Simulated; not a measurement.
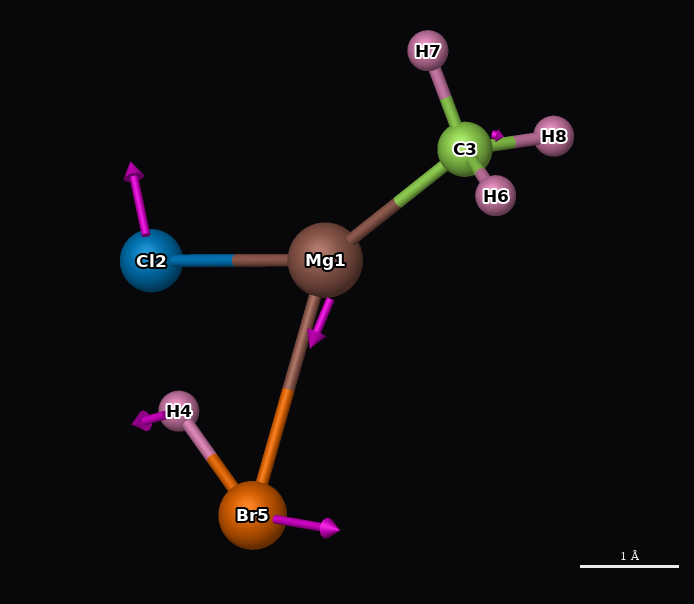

Arrows show the forces on the atoms, 4 Å of arrow for 1 eV/Å; forces under a tenth of the largest aren't drawn. Level of theory: PBE0-D4/def2-SVP.

> Which bond do the forces act along most?

H4–Br5, now 1.599 Å: the forces push its atoms apart, so a first step downhill lengthens it.

List the force components in the frame of the picture (x right, y up, z towards the viewer), in eV/Å.

```csv
atom,Fx,Fy,Fz
Mg1,−0.05,−0.13,0.01
Cl2,−0.04,0.19,−0.08
C3,0.03,−0.01,0.01
H4,−0.09,−0.02,−0.07
Br5,0.16,−0.03,0.15
H6,−0.01,0.00,0.00
H7,−0.01,0.00,0.00
H8,0.00,0.00,0.00
```

Timing: a run of the PBE0-D4/def2-SVP calculation behind this (8 atoms in its input) took 55 s on 4 threads of Arm Neoverse V1. The host was shared, and the program was a development build.
